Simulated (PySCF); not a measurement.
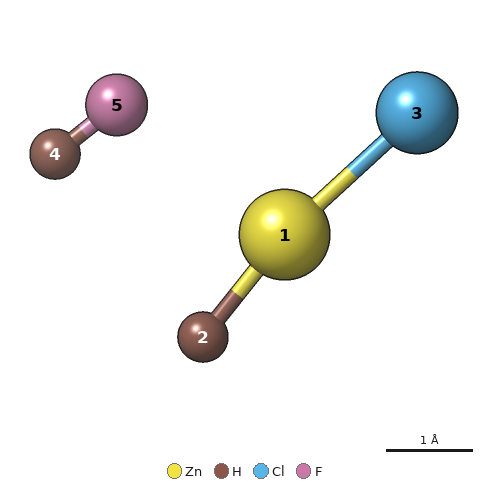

The atoms are numbered. The geometry was computed by an optimisation with PBE0-D4/def2-TZVP. No frequency run is at hand to confirm it as a minimum.

Give these bond angles: H2–Zn1–Cl3.

| angle | degrees |
| --- | --- |
| H2–Zn1–Cl3 | 171.1 |

Timing: the PBE0-D4/def2-TZVP run behind this (5 atoms in its input) needed 2.7 min of wall time on 4 threads of Arm Neoverse V2. The host was shared with other jobs.
